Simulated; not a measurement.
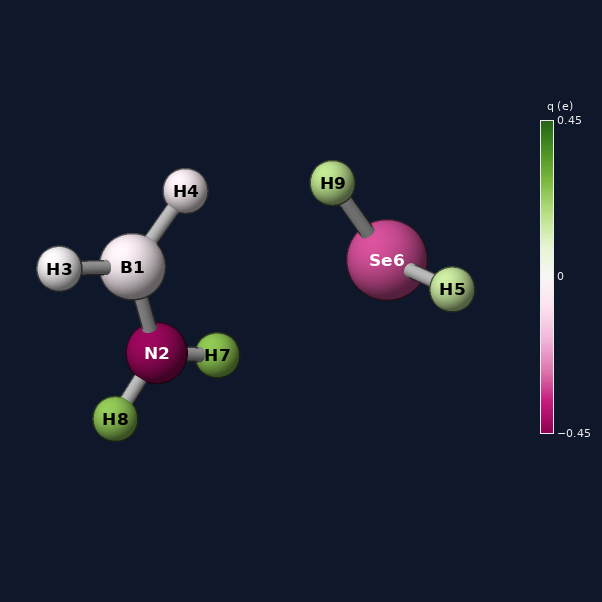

Atoms are coloured by their Mulliken charges. The geometry was computed by an optimisation with PBE0-D4/def2-TZVP. Properties computed with RKS PBE0-D4/def2-TZVP.

### Which atom carries the highest charge (most positive or least negative)?

H7 (0.25 e).

### And the lowest?

N2 (−0.43 e).

Give the Mulliken charges atom by atom.

| atom | value (e) |
| --- | --- |
| B1 | −0.03 |
| N2 | −0.43 |
| H3 | −0.01 |
| H4 | −0.03 |
| H5 | 0.15 |
| Se6 | −0.31 |
| H7 | 0.25 |
| H8 | 0.24 |
| H9 | 0.17 |

Mulliken values depend strongly on the basis set and can even reverse the polarity of a bond.

The PBE0-D4/def2-TZVP run behind this (9 atoms in its input) needed 85 s of wall time on 4 threads of Arm Neoverse V2. The host was shared, and the program was a development build.
